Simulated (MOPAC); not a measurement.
**C3H9MgN (SMILES [CH3][Mg][N](C)C) at AM1**

What is the vertical ionisation energy of C3H9MgN at AM1? 

Program for the calculation: MOPAC 23.2.5.

2 further runs of the same task are left out: 2 set aside as unsound or not needed.

## 1. The molecule

C3H9MgN has 14 atoms, charge 0, and is taken as a singlet. As SMILES, `[CH3][Mg][N](C)C`. The shape was relaxed beforehand at AM1.

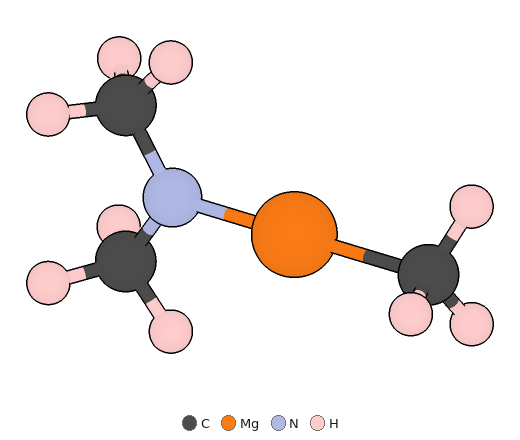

Viewed from a chosen angle; carbon dark grey, magnesium orange, nitrogen light blue, hydrogen pink.

## 2. Vibrational wavenumbers at AM1

Contents of run.mop:

```
FORCE THERMO(298,398,100) AM1 AUX(PRECISION=9) THREADS=1
job C3H9MgN

C     -1.947861 +1     2.273344 +1     1.122378 +1
Mg    -0.654786 +1     0.767674 +1     0.376746 +1
N      0.519082 +1    -0.606900 +1    -0.300024 +1
C      0.703121 +1    -0.803098 +1    -1.688798 +1
C      1.231833 +1    -1.464092 +1     0.570806 +1
H     -1.372644 +1     3.210797 +1     1.263259 +1
H     -2.367355 +1     1.937584 +1     2.092533 +1
H     -2.766833 +1     2.438121 +1     0.393007 +1
H      0.401205 +1    -1.839469 +1    -2.018757 +1
H      0.075106 +1    -0.059290 +1    -2.258374 +1
H      1.778515 +1    -0.664072 +1    -2.002423 +1
H      0.964995 +1    -2.549953 +1     0.416404 +1
H      0.992360 +1    -1.194910 +1     1.639598 +1
H      2.349130 +1    -1.382482 +1     0.432614 +1
```

Run with:

```sh
$ mopac run.mop
```

run.out:

```text
MOPAC v23.2.5
AM1 CALCULATION RESULTS
[...]
           Empirical Formula: C3 H9 N Mg  =    14 atoms
      MOLECULAR POINT GROUP   :   Cs
[...]
 DIPOLE           X         Y         Z       TOTAL
 POINT-CHG.    -1.339    -0.008     0.000     1.339
 HYBRID         1.044     0.004     0.002     1.044
 SUM           -0.296    -0.003     0.002     0.296
          GRADIENT NORM =   0.09001
[...]
          ZERO POINT ENERGY      72.581 KCAL/MOL
[...]
 FREQUENCY            46.86         C  1 -- H  6         +12.2% (999.0%)      0.0%
[...]
 FREQUENCY            65.49         C  1 -- H  7         +16.0% (819.1%)     13.5%
[...]
 FREQUENCY          3055.68         C  4 -- H 10         +19.5% ( 42.5%)     97.5%
[...]
 FREQUENCY          3088.67         C  1 -- H  7         +49.1% ( 72.1%)     97.5%
[...]
 FREQUENCY          3090.55         C  1 -- H  6         +63.9% ( 82.2%)     99.3%
[...]
 FREQUENCY          3170.71         C  1 -- H  6         +34.9% ( 56.7%)     98.0%
[...]
   TEMP. (K)   PARTITION FUNCTION   H.O.F.    ENTHALPY  HEAT CAPACITY ENTROPY
                                   KCAL/MOL   CAL/MOLE    CAL/K/MOL  CAL/K/MOL
 298.00  VIB.     0.1278D+04                  3850.8798    21.3412    27.1365
         ROT.     0.1775D+06                   888.2803     2.9808    26.9999
         INT.     0.2268D+09                  4739.1601    24.3220    54.1364
         TRA.     0.7365D+27                  1480.4672     4.9680    39.1753
         TOT.                       -1.773    6219.6273    29.2900    93.3117
 298.00  VIB.     0.1278D+04                  3850.8798    21.3412    27.1365
         ROT.     0.1775D+06                   888.2803     2.9808    26.9999
[...]
           FORCE CONSTANT IN CARTESIAN COORDINATES (Millidynes/A)
    ATOM   CHEMICAL       X               Y               Z
   NUMBER   SYMBOL  FORCE CONSTANT  FORCE CONSTANT  FORCE CONSTANT
      1       C        4.773166        7.221762        7.215797
      2      Mg        5.189936        0.284721        0.334313
      3       N        8.790183        3.034782       10.171265
      4       C        8.533629        7.732160        9.706286
      5       C        8.531359        7.737064        9.703651
      6       H        0.942436        4.199328        1.364245
      7       H        0.924095        3.450370        2.119401
      8       H        0.920908        0.703724        4.869233
      9       H        2.185282        2.823375        1.418829
     10       H        2.436343        1.092744        2.965222
[...]
 * JOB ENDED NORMALLY *
[...]
```

Wall time 0.26 s (1 thread of Arm Neoverse N1, shared host).

## 3. The doublet cation: the energy at AM1

Contents of job.mop:

```
AM1 DISP UHF CHARGE=1 1SCF THREADS=1 AUX(PRECISION=6)
C3H9MgN, AM1

C     -1.947861 1     2.273344 1     1.122378 1
Mg    -0.654786 1     0.767674 1     0.376746 1
N      0.519082 1    -0.606900 1    -0.300024 1
C      0.703121 1    -0.803098 1    -1.688798 1
C      1.231833 1    -1.464092 1     0.570806 1
H     -1.372644 1     3.210797 1     1.263259 1
H     -2.367355 1     1.937584 1     2.092533 1
H     -2.766833 1     2.438121 1     0.393007 1
H      0.401205 1    -1.839469 1    -2.018757 1
H      0.075106 1    -0.059290 1    -2.258374 1
H      1.778515 1    -0.664072 1    -2.002423 1
H      0.964995 1    -2.549953 1     0.416404 1
H      0.992360 1    -1.194910 1     1.639598 1
H      2.349130 1    -1.382482 1     0.432614 1
```

Run with:

```sh
$ mopac job.mop
```

job.out:

```text
MOPAC v23.2.5
AM1 CALCULATION RESULTS
[...]
           Empirical Formula: C3 H9 N Mg  =    14 atoms
      MOLECULAR POINT GROUP   :   Cs
[...]
     SCF FIELD WAS ACHIEVED
[...]
                              SUM =        162.26924 KCAL/MOL = FINAL HEAT OF FORMATION
          TOTAL ENERGY            =       -732.02524 EV
          ELECTRONIC ENERGY       =      -2524.56037 EV
          CORE-CORE REPULSION     =       1792.53513 EV
          COSMO AREA              =        143.71 SQUARE ANGSTROMS
          COSMO VOLUME            =        126.38 CUBIC ANGSTROMS
          IONIZATION POTENTIAL    =         13.381742 EV
          ALPHA SOMO LUMO (EV)    =        -13.382 -4.754
          BETA  SOMO LUMO (EV)    =        -13.386 -6.284
          NO. OF ALPHA ELECTRONS  =         14
          NO. OF BETA  ELECTRONS  =         13
          MOLECULAR WEIGHT        =         83.4158         POINT GROUP:  Cs
[...]
                             CARTESIAN COORDINATES
   1    C       -1.947861000     2.273344000     1.122378000
   2   Mg       -0.654786000     0.767674000     0.376746000
   3    N        0.519082000    -0.606900000    -0.300024000
   4    C        0.703121000    -0.803098000    -1.688798000
   5    C        1.231833000    -1.464092000     0.570806000
   6    H       -1.372644000     3.210797000     1.263259000
   7    H       -2.367355000     1.937584000     2.092533000
   8    H       -2.766833000     2.438121000     0.393007000
   9    H        0.401205000    -1.839469000    -2.018757000
  10    H        0.075106000    -0.059290000    -2.258374000
  11    H        1.778515000    -0.664072000    -2.002423000
  12    H        0.964995000    -2.549953000     0.416404000
  13    H        0.992360000    -1.194910000     1.639598000
[...]
              NET ATOMIC CHARGES AND DIPOLE CONTRIBUTIONS
  ATOM NO.   TYPE          CHARGE      No. of ELECS.   s-Pop       p-Pop
    1          C          -0.412255        4.4123     1.23898     3.17328
    2         Mg           0.744014        1.2560     0.69628     0.55971
    3          N          -0.127226        5.1272     1.57925     3.54798
    4          C          -0.208081        4.2081     1.23995     2.96813
    5          C          -0.208037        4.2080     1.23997     2.96807
    6          H           0.099116        0.9009     0.90088
    7          H           0.098093        0.9019     0.90191
    8          H           0.098195        0.9018     0.90181
    9          H           0.162942        0.8371     0.83706
   10          H           0.131859        0.8681     0.86814
   11          H           0.163284        0.8367     0.83672
   12          H           0.163176        0.8368     0.83682
[...]
 DIPOLE           X         Y         Z       TOTAL
 POINT-CHG.     1.677    -1.950    -0.966     2.747
 HYBRID         1.226    -1.435    -0.709     2.016
 SUM            2.903    -3.385    -1.674     4.763
[...]
                    (S**2)  =    0.760087
[...]
 * JOB ENDED NORMALLY *
[...]
```

Wall time 0.06 s (1 thread of Arm Neoverse N1, shared host).

## 4. Results

At AM1:

```
                                          quantity           value
                     run 2, AM1: heat of formation   -1.8 kcal/mol
            run 2, AM1: lowest harmonic wavenumber         47 cm⁻¹
           run 2, AM1: highest harmonic wavenumber       3171 cm⁻¹
                     run 2, AM1: zero-point energy    303.7 kJ/mol
                      doublet cation: total energy    -26.90143 Eh
        doublet cation: HOMO energy (over α and β)       -13.38 eV
        doublet cation: LUMO energy (over α and β)        -6.28 eV
                 doublet cation: heat of formation  162.3 kcal/mol
                              doublet cation: ⟨S²⟩           0.760
vertical ionisation energy (to the doublet cation)        7.114 eV
```

**Reading.** Removing an electron at fixed nuclei costs 7.11 eV (686 kJ/mol). All 36 modes (run 2, AM1) are real, so the shape is a minimum at this level.
